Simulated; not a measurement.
# GeB2I3: one candidate of a structure search, part 2 of 3

Aim: relax a trial structure of GeB2I3 and see where it ends.

DFT PBE, scalar-relativistic, plane waves, PAW. The steps go on from the part before.

## Step 3: A loose first relaxation

The input, input.yaml:

```yaml
crystal:
  lattice:
    - [4.87656719, 0.0, 0.0]
    - [-2.43828359, 4.22323107, 0.0]
    - [0.0, 0.0, 9.58273356]
  atoms:
    - { symbol: Ge, position: [0.0, 0.0, 0.0] }
    - { symbol: B, position: [0.0, 0.0, 0.27656477] }
    - { symbol: B, position: [0.0, 0.0, 0.72343523] }
    - { symbol: I, position: [0.33333333, 0.66666667, 0.5] }
    - { symbol: I, position: [0.66666667, 0.33333333, 0.5] }
    - { symbol: I, position: [0.0, 0.0, 0.5] }
basis:
  ecutwfc: 420
kpoints:
  mp_grid: { grid: [6, 6, 2] }
hamiltonian:
  xc: pbe
scf:
  occupations: { method: gaussian, width: 0.1 }
  lower_state_search: "off"
output:
  forces: true
  stress: true
  eigenvalues: true
relax:
  adjacent_minimum: "off"
  f_tol: 0.04
  max_steps: 70
  cell: { stress_tol: 0.4 }
```

Command:

```console
dft run input.yaml --threads 1 --pin off --max-ram 2560MiB --backend cpu --events-out ev --progress --plain --runs-dir out
```

The log of the run:

```text
Warning: RAYON_NUM_THREADS=1 ignored (pool sized by the plan → 1); use --threads N
Engine: dft, aarch64-unknown-linux-gnu
Pseudopotentials: kind: paw
Pseudopotential: Ge, paw, valence charge 14, recommended cutoff 420 eV (normal), Ge.paw
Pseudopotential: B, paw, valence charge 3, recommended cutoff 420 eV (normal), B.paw
Pseudopotential: I, paw, valence charge 17, recommended cutoff 420 eV (normal), I.paw
Functional definition: PBE
  parameter kappa = 0.804
  parameter beta = 0.06672455060314922
  exchange = pbe_x(kappa = kappa, mu = beta*pi^2/3)
  correlation = pbe_c(beta = beta)
Crystal: 6 atoms, lattice volume = 197.355 Å³
Basis set: ecut = 420 eV, 3855 PW (Γ), exchange–correlation on 72×72×144 points (8 copies of the dense FFT grid, shifted against one another)
Bands: 43, of which v1, the nominal top of the filled ones, is band 36 counted from 1 (35 counted from 0)
Symmetry: 24 space group operations
Space group: P6/mmm (ITA 191), of the structure as read, at distance tolerance 5.8e-5 Å
k-points: 14 of 72
Non-local potential: Ge, projectors of the file, l = 0: 2, l = 1: 2, l = 2: 3, l = 3: 1
Non-local potential: B, projectors of the file, l = 0: 2, l = 1: 2, l = 2: 1
Non-local potential: I, projectors of the file, l = 0: 2, l = 1: 2, l = 2: 2, l = 3: 2
PAW form: soft (Blöchl's): semilocal exchange-correlation on the pseudo side does not see the compensation charge
PAW one-centre angular grid: Ge, 590 points (default); XC on 64 Gauss nodes
PAW one-centre angular grid: B, 110 points (default); XC on 64 Gauss nodes
PAW one-centre angular grid: I, 590 points (default); XC on 64 Gauss nodes
Initial density: superposition of atomic densities (neutral atoms: chi_scale 0, normalization atom), corrected by the library's trained network
Initial wavefunctions: pseudopotential atomic-orbital guess
Functional: x = pbe(κ = 0.804, μ = 0.2195149727645171), c = pbe(β = 0.06672455060314922)
SCF iter   1: F=—  HF=-27127.786606 eV  |F-HF|=—  |Δ(HF+E_count)|=         —  Δρ=6.16e-3  dr2=2.94e-1  ethr=1.77e-3  ⟨swp⟩=11.6  Hψ=2985  notcnv=0
preconditioner: auto → LDOS  [metal: Δε(μ)=0.034 eV  Ē_g=7.535 eV  σ=0.100 eV  W_gap=0.19  n_scr=36 (ndim 8)  ℏωp=14.2 eV  f_vac=0.269  D(μ)=7.30/eV (n_scr^D=54)  β→1.0]
SCF iter   2: F=—  HF=-27127.757878 eV  |F-HF|=—  |Δ(HF+E_count)|=   2.87e-2  Δρ=1.92e-3  dr2=1.87e-2  ethr=4.15e-4  ⟨swp⟩=2.0  Hψ=774  notcnv=0  defer=7
SCF iter   3: F=—  HF=-27127.759741 eV  |F-HF|=—  |Δ(HF+E_count)|=   1.86e-3  Δρ=1.01e-3  dr2=8.26e-3  ethr=2.64e-5  ⟨swp⟩=2.0  Hψ=868  notcnv=0  defer=7
SCF iter   4: F=—  HF=-27127.758702 eV  |F-HF|=—  |Δ(HF+E_count)|=   1.04e-3  Δρ=5.30e-4  dr2=5.38e-4  ethr=1.16e-5  ⟨swp⟩=2.0  Hψ=865  notcnv=0  defer=7
SCF iter   5: F=—  HF=-27127.758307 eV  |F-HF|=—  |Δ(HF+E_count)|=   3.95e-4  Δρ=1.58e-4  dr2=1.44e-4  ethr=7.57e-7  ⟨swp⟩=2.0  Hψ=872  notcnv=0  defer=7
SCF iter   6: F=—  HF=-27127.758302 eV  |F-HF|=—  |Δ(HF+E_count)|=   4.95e-6  Δρ=5.31e-5  dr2=1.51e-5  ethr=2.03e-7  ⟨swp⟩=2.0  Hψ=865  notcnv=0  defer=7
SCF iter   7: F=—  HF=-27127.758314 eV  |F-HF|=—  |Δ(HF+E_count)|=   1.17e-5  Δρ=1.35e-5  dr2=9.74e-7  ethr=2.13e-8  ⟨swp⟩=2.0  Hψ=738  notcnv=0  defer=7
SCF iter   8: F=-27127.758314 eV  HF=-27127.758314 eV  |F-HF|=3.79e-9  |Δ(HF+E_count)|=   5.82e-8  Δρ=3.93e-6  dr2=6.15e-8  ethr=1.41e-10  ⟨swp⟩=11.3  Hψ=2905  notcnv=0
SCF 1 converged in 8 iterations: F = -27127.758314 eV  dr2 = 6.15e-8
relax step   1: F+E_penalty+E_count = -27127.75831424 eV  Δ(F+E_penalty+E_count) = +0.000e0 eV  max|allowed force component| = 2.825e0 eV/Å  Δτ_max = 0.0000 Å  P = +17.130 GPa  Ω = 197.355 Å³  (8 SCF iters, dr2 threshold 1.00e-7 eV, accepted)
Crystal: 6 atoms, lattice volume = 216.094 Å³
Basis set: ecut = 420 eV, 4249 PW (Γ), exchange–correlation on 72×72×144 points (8 copies of the dense FFT grid, shifted against one another)
Initial density: handed on by an earlier stage of this run
Initial wavefunctions: those handed on with the density
iter 1 solved again at ethr=3.01e-3 eV; its pass at ethr=3.10e-3 eV (dr2=2.14e0 eV) is discarded
SCF iter   1: F=—  HF=-27130.929416 eV  |F-HF|=—  |Δ(HF+E_count)|=         —  Δρ=1.33e-2  dr2=2.15e0  ethr=3.01e-3  ⟨swp⟩=1.0  Hψ=3897  notcnv=0
preconditioner: auto → LDOS  [metal: Δε(μ)=0.032 eV  Ē_g=7.462 eV  σ=0.100 eV  W_gap=0.18  n_scr=36 (ndim 8)  ℏωp=13.6 eV  f_vac=0.283  D(μ)=12.48/eV (n_scr^D=134)  β→1.0]
SCF iter   2: F=—  HF=-27130.752606 eV  |F-HF|=—  |Δ(HF+E_count)|=   1.77e-1  Δρ=5.60e-3  dr2=2.43e-1  ethr=3.01e-3  ⟨swp⟩=1.9  Hψ=645  notcnv=0
SCF iter   3: F=—  HF=-27130.727761 eV  |F-HF|=—  |Δ(HF+E_count)|=   2.48e-2  Δρ=2.97e-3  dr2=6.39e-2  ethr=3.42e-4  ⟨swp⟩=2.0  Hψ=781  notcnv=0  defer=14
SCF iter   4: F=—  HF=-27130.721820 eV  |F-HF|=—  |Δ(HF+E_count)|=   5.94e-3  Δρ=1.76e-3  dr2=1.33e-2  ethr=9.00e-5  ⟨swp⟩=2.0  Hψ=809  notcnv=0  defer=14
SCF iter   5: F=—  HF=-27130.717070 eV  |F-HF|=—  |Δ(HF+E_count)|=   4.75e-3  Δρ=6.09e-4  dr2=1.95e-3  ethr=1.88e-5  ⟨swp⟩=2.0  Hψ=870  notcnv=0  defer=14
SCF iter   6: F=—  HF=-27130.716800 eV  |F-HF|=—  |Δ(HF+E_count)|=   2.69e-4  Δρ=1.00e-4  dr2=3.77e-5  ethr=2.75e-6  ⟨swp⟩=2.0  Hψ=874  notcnv=0  defer=14
SCF iter   7: F=—  HF=-27130.716793 eV  |F-HF|=—  |Δ(HF+E_count)|=   6.92e-6  Δρ=3.48e-5  dr2=3.45e-6  ethr=5.30e-8  ⟨swp⟩=2.0  Hψ=1091  notcnv=0  defer=17
SCF iter   8: F=-27130.716794 eV  HF=-27130.716794 eV  |F-HF|=2.52e-7  |Δ(HF+E_count)|=   6.50e-7  Δρ=1.07e-5  dr2=5.40e-7  ethr=8.45e-10  ⟨swp⟩=12.4  Hψ=2972  notcnv=0
SCF 2 converged in 8 iterations: F = -27130.716794 eV  dr2 = 5.40e-7
relax step   2: F+E_penalty+E_count = -27130.71679384 eV  Δ(F+E_penalty+E_count) = -2.958e0 eV  max|allowed force component| = 2.573e0 eV/Å  Δτ_max = 0.0996 Å  P = +10.347 GPa  Ω = 216.094 Å³  energy of the carried Pulay correction = -3.485e-3 eV  (8 SCF iters, dr2 threshold 6.00e-7 eV, accepted)
Crystal: 6 atoms, lattice volume = 230.959 Å³
Basis set: ecut = 420 eV, 4513 PW (Γ), exchange–correlation on 72×72×144 points (8 copies of the dense FFT grid, shifted against one another)
iter 1 solved again at ethr=1.04e-3 eV; its pass at ethr=3.10e-3 eV (dr2=7.38e-1 eV) is discarded
SCF iter   1: F=—  HF=-27132.771520 eV  |F-HF|=—  |Δ(HF+E_count)|=         —  Δρ=1.16e-2  dr2=7.44e-1  ethr=1.04e-3  ⟨swp⟩=1.1  Hψ=3609  notcnv=0
preconditioner: auto → LDOS  [metal: Δε(μ)=0.059 eV  Ē_g=7.631 eV  σ=0.100 eV  W_gap=0.30  n_scr=36 (ndim 8)  ℏωp=13.5 eV  f_vac=0.296  D(μ)=8.57/eV (n_scr^D=66)  β→1.0]
SCF iter   2: F=—  HF=-27132.664725 eV  |F-HF|=—  |Δ(HF+E_count)|=   1.07e-1  Δρ=3.92e-3  dr2=1.19e-1  ethr=1.04e-3  ⟨swp⟩=2.6  Hψ=746  notcnv=0
SCF iter   3: F=—  HF=-27132.649881 eV  |F-HF|=—  |Δ(HF+E_count)|=   1.48e-2  Δρ=2.08e-3  dr2=2.40e-2  ethr=1.67e-4  ⟨swp⟩=1.1  Hψ=749  notcnv=0  defer=6
SCF iter   4: F=—  HF=-27132.648838 eV  |F-HF|=—  |Δ(HF+E_count)|=   1.04e-3  Δρ=1.35e-3  dr2=1.04e-2  ethr=3.38e-5  ⟨swp⟩=2.0  Hψ=1060  notcnv=0  defer=6
SCF iter   5: F=—  HF=-27132.646601 eV  |F-HF|=—  |Δ(HF+E_count)|=   2.24e-3  Δρ=6.83e-4  dr2=3.77e-3  ethr=1.46e-5  ⟨swp⟩=2.0  Hψ=842  notcnv=0  defer=6
SCF iter   6: F=—  HF=-27132.646423 eV  |F-HF|=—  |Δ(HF+E_count)|=   1.78e-4  Δρ=4.30e-4  dr2=1.77e-3  ethr=5.32e-6  ⟨swp⟩=2.0  Hψ=653  notcnv=0  defer=6
SCF iter   7: F=—  HF=-27132.646155 eV  |F-HF|=—  |Δ(HF+E_count)|=   2.68e-4  Δρ=1.06e-4  dr2=1.23e-4  ethr=2.49e-6  ⟨swp⟩=2.4  Hψ=782  notcnv=0  defer=6
SCF iter   8: F=—  HF=-27132.646134 eV  |F-HF|=—  |Δ(HF+E_count)|=   2.09e-5  Δρ=3.83e-5  dr2=5.28e-6  ethr=1.74e-7  ⟨swp⟩=2.0  Hψ=751  notcnv=0  defer=10
SCF iter   9: F=—  HF=-27132.646136 eV  |F-HF|=—  |Δ(HF+E_count)|=   1.98e-6  Δρ=1.35e-5  dr2=6.35e-7  ethr=7.44e-9  ⟨swp⟩=2.0  Hψ=1084  notcnv=0  defer=10
SCF iter  10: F=-27132.646136 eV  HF=-27132.646136 eV  |F-HF|=1.27e-8  |Δ(HF+E_count)|=   8.89e-9  Δρ=3.68e-6  dr2=4.77e-8  ethr=8.45e-10  ⟨swp⟩=10.9  Hψ=2554  notcnv=0
SCF 3 converged in 10 iterations: F = -27132.646136 eV  dr2 = 4.77e-8
relax step   3: F+E_penalty+E_count = -27132.64613622 eV  Δ(F+E_penalty+E_count) = -1.929e0 eV  max|allowed force component| = 1.444e0 eV/Å  Δτ_max = 0.1952 Å  P = +6.286 GPa  Ω = 230.959 Å³  energy of the carried Pulay correction = -6.033e-3 eV  (10 SCF iters, dr2 threshold 6.00e-7 eV, accepted)
[... from here on, the SCF cycles and remarks between the steps are left out ...]
relax step   4: F+E_penalty+E_count = -27134.06083853 eV  Δ(F+E_penalty+E_count) = -1.415e0 eV  max|allowed force component| = 1.614e0 eV/Å  Δτ_max = 0.1954 Å  P = -0.331 GPa  Ω = 250.331 Å³  energy of the carried Pulay correction = -9.104e-3 eV  (9 SCF iters, dr2 threshold 6.00e-7 eV, accepted)
relax step   5: F+E_penalty+E_count = -27135.17904926 eV  Δ(F+E_penalty+E_count) = -1.118e0 eV  max|allowed force component| = 1.237e0 eV/Å  Δτ_max = 0.1987 Å  P = +0.178 GPa  Ω = 250.105 Å³  energy of the carried Pulay correction = -9.069e-3 eV  (9 SCF iters, dr2 threshold 6.00e-7 eV, accepted)
relax step   6: F+E_penalty+E_count = -27135.63268830 eV  Δ(F+E_penalty+E_count) = -4.536e-1 eV  max|allowed force component| = 1.599e0 eV/Å  Δτ_max = 0.0618 Å  P = +1.156 GPa  Ω = 240.861 Å³  energy of the carried Pulay correction = -7.636e-3 eV  (9 SCF iters, dr2 threshold 6.00e-7 eV, accepted)
relax step   7: F+E_penalty+E_count = -27135.94014002 eV  Δ(F+E_penalty+E_count) = -3.075e-1 eV  max|allowed force component| = 1.018e0 eV/Å  Δτ_max = 0.1845 Å  P = +1.648 GPa  Ω = 234.163 Å³  energy of the carried Pulay correction = -6.560e-3 eV  (6 SCF iters, dr2 threshold 6.00e-7 eV, accepted)
relax step   8: F+E_penalty+E_count = -27136.04922704 eV  Δ(F+E_penalty+E_count) = -1.091e-1 eV  max|allowed force component| = 8.259e-2 eV/Å  Δτ_max = 0.0566 Å  P = -0.393 GPa  Ω = 249.061 Å³  energy of the carried Pulay correction = -8.910e-3 eV  (7 SCF iters, dr2 threshold 6.00e-7 eV, accepted)
relax step   9: F+E_penalty+E_count = -27136.05398341 eV  Δ(F+E_penalty+E_count) = -4.756e-3 eV  max|allowed force component| = 8.478e-2 eV/Å  Δτ_max = 0.0086 Å  P = +0.101 GPa  Ω = 246.415 Å³  energy of the carried Pulay correction = -8.504e-3 eV  (5 SCF iters, dr2 threshold 6.00e-7 eV, accepted)
relax step  10: F+E_penalty+E_count = -27136.05487670 eV  Δ(F+E_penalty+E_count) = -8.933e-4 eV  max|allowed force component| = 5.215e-3 eV/Å  Δτ_max = 0.0009 Å  P = +0.011 GPa  Ω = 246.589 Å³  energy of the carried Pulay correction = -8.531e-3 eV  (4 SCF iters, dr2 threshold 4.49e-7 eV, accepted)
relax step  11: F+E_penalty+E_count = -27136.29304026 eV  Δ(F+E_penalty+E_count) = -2.382e-1 eV  max|allowed force component| = 6.978e-3 eV/Å  Δτ_max = 0.0000 Å  P = +1.424 GPa  Ω = 246.589 Å³  stress off target by 2.10e0 GPa  SCF on the basis re-selected at this cell (its energy is not comparable with the rows above)  (8 SCF iters)
relax step  12: F+E_penalty+E_count = -27136.41166633 eV  Δ(F+E_penalty+E_count) = -1.186e-1 eV  max|allowed force component| = 8.148e-3 eV/Å  Δτ_max = 0.0057 Å  P = +0.788 GPa  Ω = 258.432 Å³  energy of the carried Pulay correction = -2.234e-3 eV  (7 SCF iters, dr2 threshold 6.00e-7 eV, accepted)
relax step  13: F+E_penalty+E_count = -27136.46878046 eV  Δ(F+E_penalty+E_count) = -5.711e-2 eV  max|allowed force component| = 2.497e-3 eV/Å  Δτ_max = 0.0043 Å  P = +0.220 GPa  Ω = 272.970 Å³  energy of the carried Pulay correction = -6.030e-3 eV  (8 SCF iters, dr2 threshold 6.00e-7 eV, accepted)
Basis set: ecut = 420 eV, 5385 PW (Γ), exchange–correlation on 90×90×120 points (8 copies of the dense FFT grid, shifted against one another)
iter 1 solved again at ethr=2.02e-6 eV; its pass at ethr=3.10e-3 eV (dr2=1.44e-3 eV) is discarded
SCF iter   1: F=—  HF=-27136.402847 eV  |F-HF|=—  |Δ(HF+E_count)|=         —  Δρ=1.16e-3  dr2=6.88e-4  ethr=2.02e-6  ⟨swp⟩=3.1  Hψ=4175  notcnv=0
preconditioner: auto → LDOS  [metal: Δε(μ)=0.092 eV  Ē_g=7.870 eV  σ=0.100 eV  W_gap=0.48  n_scr=52 (ndim 8)  ℏωp=12.5 eV  f_vac=0.333  D(μ)=3.63/eV (n_scr^D=22)  β→1.0]
SCF iter   2: F=—  HF=-27136.474493 eV  |F-HF|=—  |Δ(HF+E_count)|=   7.16e-2  Δρ=2.34e-4  dr2=1.00e-3  ethr=9.69e-7  ⟨swp⟩=3.8  Hψ=1167  notcnv=0  defer=1
SCF iter   3: F=—  HF=-27136.470920 eV  |F-HF|=—  |Δ(HF+E_count)|=   3.57e-3  Δρ=1.67e-4  dr2=1.22e-4  ethr=9.69e-7  ⟨swp⟩=2.0  Hψ=799  notcnv=0  defer=2
SCF iter   4: F=—  HF=-27136.473703 eV  |F-HF|=—  |Δ(HF+E_count)|=   2.78e-3  Δρ=7.13e-5  dr2=4.04e-5  ethr=1.72e-7  ⟨swp⟩=2.4  Hψ=861  notcnv=0  defer=2
SCF iter   5: F=—  HF=-27136.474410 eV  |F-HF|=—  |Δ(HF+E_count)|=   7.07e-4  Δρ=1.10e-5  dr2=7.96e-7  ethr=5.69e-8  ⟨swp⟩=2.0  Hψ=772  notcnv=0  defer=2
SCF iter   6: F=—  HF=-27136.474434 eV  |F-HF|=—  |Δ(HF+E_count)|=   2.41e-5  Δρ=4.21e-6  dr2=6.05e-8  ethr=1.12e-9  ⟨swp⟩=2.6  Hψ=897  notcnv=0  defer=2
SCF iter   7: F=-27136.474434 eV  HF=-27136.474434 eV  |F-HF|=3.30e-9  |Δ(HF+E_count)|=   2.96e-8  Δρ=8.37e-7  dr2=2.30e-9  ethr=5.41e-12  ⟨swp⟩=8.1  Hψ=2977  notcnv=0
SCF 14 converged in 7 iterations: F = -27136.474434 eV  dr2 = 2.30e-9
relax step  14: F+E_penalty+E_count = -27136.47443443 eV  Δ(F+E_penalty+E_count) = -5.654e-3 eV  max|allowed force component| = 2.101e-3 eV/Å  Δτ_max = 0.0000 Å  P = +0.213 GPa  Ω = 272.970 Å³  stress off target by 2.89e-1 GPa  SCF on the basis re-selected at this cell (its energy is not comparable with the rows above)  (7 SCF iters)
basis re-selected at this cell: Δ(F+E_penalty+E_count) = -5.654e-3 eV, ΔP = -0.007 GPa vs the last step (what re-selecting the basis moved, of the pressure what is left beyond the Pulay correction that the steps carried, after the strain that the cell walked since its last selection, with what the two solves' SCF thresholds leave and, on support functions, any second-order correction that the steps lacked; it is no measure of the basis error at this ecutwfc). The dense FFT grid was sized anew with the basis: this SCF ran on 45×45×60 points, the steps before it on 40×40×60, so part of this shift can come from that change (see relax.cell in the input reference). This SCF's stress stands 2.89e-1 GPa from its target on what of the cell is left free (relax.cell.stress_tol is 4.00e-1 GPa) and its largest allowed force component is 2.10e-3 eV/Å (relax.f_tol is 4.00e-2 eV/Å): within both
SCF converged after 7 iterations
Free energy (F): -27136.474434 eV
Harris-Foulkes:  -27136.474434 eV  (|F-HF|=3.30e-9)
Internal energy: -27136.455784 eV  (E = F + TS)
E sigma→0 (E₀):  -27136.465109 eV
Entropy (-TS):   -0.018650 eV (-3.108 meV/atom)
Fermi energy:    1.361327 eV
--- Per-component energies (eV) ---
  E_band       = -1642.934829
  E_kinetic    = 754.965641
  E_local      = -12241.076196  (includes V_loc(G=0)·N_el)
  E_nonlocal   = 170.747636
  E_hartree    = 5872.380775
  E_xc         = -513.995488
  E_vxc        = -512.929864  (∫ρ·V_xc dr)
  E_paw        = -16620.738710  (= ΣΔE_a)
  E_vpaw       = -1559.404818  (= ΣTr[D̂ρ^β])
  E_aug_tail   = 0.000290  (compensation charges beyond the density's cutoff)
  E_ewald      = -4558.739733
  E_smearing   = -0.018650  (= −TS)
  E_closure    = 0.000000  (closes the sum)
  Σ components = -27136.474434   (vs F -27136.474434, Δ=0.00e0)
--- Forces (eV/Å), atoms counted from 1 ---
  atom   1  Ge    -0.00000000    -0.00000000     0.00000000
  atom   2  B      0.00000000     0.00000000     0.00210087
  atom   3  B     -0.00000000    -0.00000000    -0.00210087
  atom   4  I      0.00000000    -0.00000000    -0.00000000
  atom   5  I      0.00000000     0.00000000     0.00000000
  atom   6  I     -0.00000000     0.00000000     0.00000000
  max |Σ_I F_I| component: 1.16e-18 eV/Å
--- Stress (GPa, compression-positive) ---
        0.289080       0.000000      -0.000000
       -0.000000       0.289080       0.000000
       -0.000000       0.000000       0.061082
  P = ⅓ Tr σ = 0.2131 GPa (2.131 kbar)
--- Band table (eV; the first three rows and the last of 14) ---
  k-point 0: bands = ["-45.0333", "-44.9609", "-44.9609", "-44.7795", "-44.7795", "-43.1260", "-43.1260", "-43.1234", "-43.1234", "-42.9866", "-42.9866", "-42.9856", "-42.9856", "-42.9404", "-42.9378", "-22.5683", "-22.3826", "-22.3826", "-22.3549", "-22.3549", "-12.8427", "-10.5940", "-9.8197", "-7.7419", "-6.4636", "-3.2318", "-2.5644", "-2.5644", "-1.4047", "-1.4047", "-0.3596", "0.1323", "0.6819", "1.0564", "1.0564", "2.1334", "2.1334", "2.1716", "2.1716", "5.5890", "6.7630", "6.7630", "7.2773"]
  k-point 1: bands = ["-45.0333", "-44.9609", "-44.9609", "-44.7795", "-44.7795", "-43.1260", "-43.1260", "-43.1234", "-43.1234", "-42.9866", "-42.9866", "-42.9856", "-42.9856", "-42.9404", "-42.9377", "-22.5683", "-22.3826", "-22.3826", "-22.3549", "-22.3549", "-12.8404", "-10.5935", "-9.8196", "-7.9915", "-5.4292", "-4.6235", "-2.5400", "-2.5400", "-1.4043", "-1.4043", "-0.3696", "0.6731", "0.6731", "0.6791", "1.7314", "1.9168", "1.9168", "3.3634", "3.3634", "4.6352", "5.4850", "5.4850", "6.3129"]
  k-point 2: bands = ["-45.0333", "-44.9609", "-44.9609", "-44.7795", "-44.7795", "-43.1262", "-43.1260", "-43.1234", "-43.1232", "-42.9866", "-42.9866", "-42.9857", "-42.9856", "-42.9402", "-42.9379", "-22.5683", "-22.3826", "-22.3826", "-22.3549", "-22.3549", "-12.8166", "-10.5981", "-9.8901", "-7.7401", "-6.4590", "-3.2301", "-2.7725", "-2.6020", "-1.0379", "-0.8896", "-0.3579", "0.1260", "0.5955", "0.9620", "1.0498", "1.6140", "2.0055", "2.1569", "2.2274", "5.8135", "6.7205", "6.7477", "7.4786"]
  k-point 13: bands = ["-45.0333", "-44.9609", "-44.9609", "-44.7795", "-44.7795", "-43.1271", "-43.1247", "-43.1247", "-43.1223", "-42.9867", "-42.9861", "-42.9861", "-42.9855", "-42.9391", "-42.9391", "-22.5683", "-22.3826", "-22.3826", "-22.3549", "-22.3549", "-12.7191", "-10.3843", "-10.3843", "-7.9802", "-5.4095", "-4.6162", "-2.4050", "-2.4050", "-1.5308", "-0.1926", "-0.1926", "0.7874", "0.7874", "0.8528", "0.8528", "1.5134", "1.7775", "3.2088", "3.2088", "4.6727", "5.4196", "5.4196", "7.4369"]
--- Relaxed structure (12 steps of the walk, 12 accepted, 2 SCFs on fresh bases) ---
  F+E_penalty+E_count = -27136.47443443 eV   max|allowed force component| = 2.101e-3 eV/Å   (the final SCF, on the basis selected at the relaxed cell)
  cell:  # Å, volume = 272.9699 Å³
    - [6.211439095728156, -3.6769469954980754e-9, 0.0]
    - [-3.105719544679748, 5.379264052798898, 0.0]
    - [0.0, 0.0, 8.16957749395556]
  atoms:
    - { symbol: Ge, position: [1.806304677660822e-33, 9.924245560436954e-35, 0.0] }
    - { symbol: B, position: [-2.054753760602254e-33, -4.60347229910724e-34, 0.2265076225855376] }
    - { symbol: B, position: [-1.5990040632829865e-33, 2.988753502552873e-35, 0.7734923774144624] }
    - { symbol: I, position: [0.33333333333333326, 0.6666666666666665, 0.4999999999999999] }
    - { symbol: I, position: [0.6666666666666665, 0.33333333333333326, 0.4999999999999999] }
    - { symbol: I, position: [-1.5144848853163528e-34, 1.3772018288496652e-34, 0.4999999999999999] }
```

Run time: 1.8 min. Hardware: 1 thread of Arm Neoverse V2, shared host; peak memory 0.55 GiB.

Relaxation path:

```csv
step,energy from step 1 (eV/cell),largest force component (eV/Å),pressure (GPa),volume (Å³)
1,0.0000,2.8246,17.13,197.36
2,-2.9585,2.5732,10.35,216.09
3,-4.8878,1.4444,6.29,230.96
4,-6.3025,1.6144,-0.33,250.33
5,-7.4207,1.2369,0.18,250.10
6,-7.8744,1.5986,1.16,240.86
7,-8.1818,1.0182,1.65,234.16
8,-8.2909,0.0826,-0.39,249.06
9,-8.2957,0.0848,0.10,246.41
10,-8.2966,0.0052,0.01,246.59
11,-8.5347,0.0070,1.42,246.59
12,-8.6534,0.0081,0.79,258.43
13,-8.7105,0.0025,0.22,272.97
14,-8.7161,0.0021,0.21,272.97
```

Step 1 is the start. Steps 11, 14 each repeat the geometry before them on a plane-wave basis chosen anew, so the energy can jump there without any move.

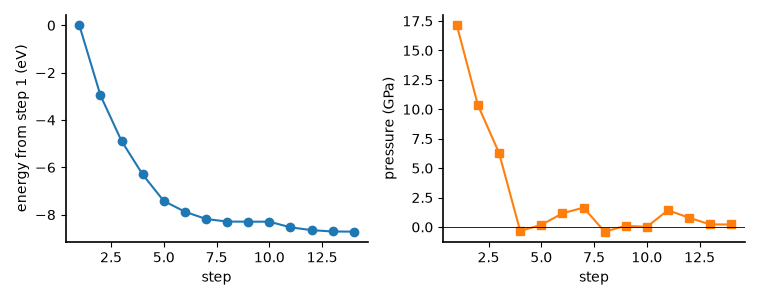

Energy and pressure along the relaxation.

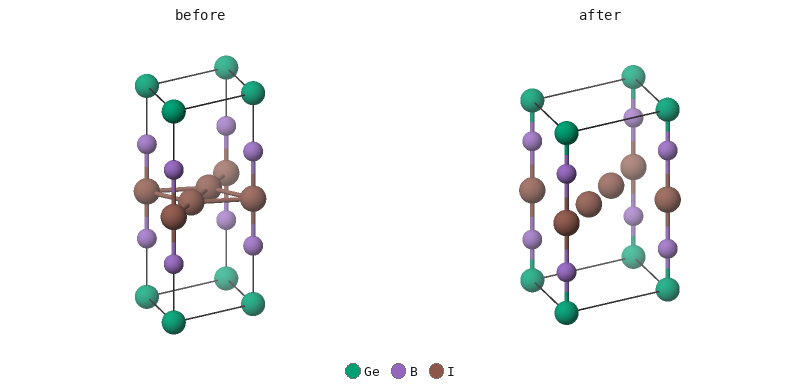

Before and after, at one scale.

|  | before | after | change |
| --- | --- | --- | --- |
| a (Å) | 4.877 | 6.211 | +27.4 % |
| b (Å) | 4.877 | 6.211 | +27.4 % |
| c (Å) | 9.583 | 8.170 | -14.7 % |
| volume (Å³/atom) | 32.89 | 45.49 | +38.3 % |
| shortest distance (Å) | 2.141 | 1.850 | -13.6 % |
| space group (0.01 Å) | P6/mmm | P6/mmm | same |

The end holds layers, chains or molecules that no bond joins, and this functional has no dispersion term, so the space between them comes out too large.

Forces and stress were held to the start's 24 operations: a distortion of lower symmetry was not tested.

(Continued in part 3 of 3.)
